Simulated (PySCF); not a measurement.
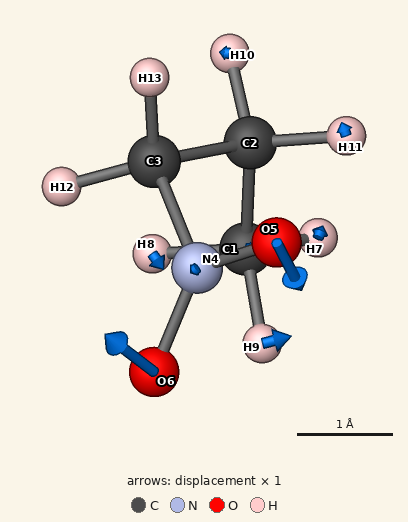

This is a relaxation of C$_{3}$H$_{7}$NO$_{2}$. The starting structure is drawn; blue arrows show the displacements, at their true length. The two geometries are superimposed by the best rigid fit.

The picture is a ball-and-stick view, seen from a free direction.

The start comes from GFN2-xTB. Its atoms were then displaced at random by about 0.01 Å.

Level of theory: PySCF, PBE0-D3(BJ)/def2-SVP geometry optimisation, gas phase. 

Describe the change and its energy.

Answer. Over 16 geometry steps the energy falls by 11.8 kJ/mol. The atom that moves furthest after the best rigid fit is O6 (0.96 Å). Largest moves by element: O 0.96 Å, H 0.33 Å, C 0.12 Å, N 0.10 Å. Among the contacts that change: C1–C2 1.491 → 1.520 Å, N4–O5 1.188 → 1.209 Å, C2–H10 1.082 → 1.103 Å, C2–C3 1.524 → 1.512 Å. Bond angles that change, for instance: C2–C3–N4 109.7° → 112.6°, H12–C3–H13 110.9° → 108.4°, C2–C1–H9 113.4° → 111.0°. Among other motions, groups turn about C3–N4 by about 50°. The run took 71 s on 1 thread of AMD EPYC 7B13, with other jobs on the host.
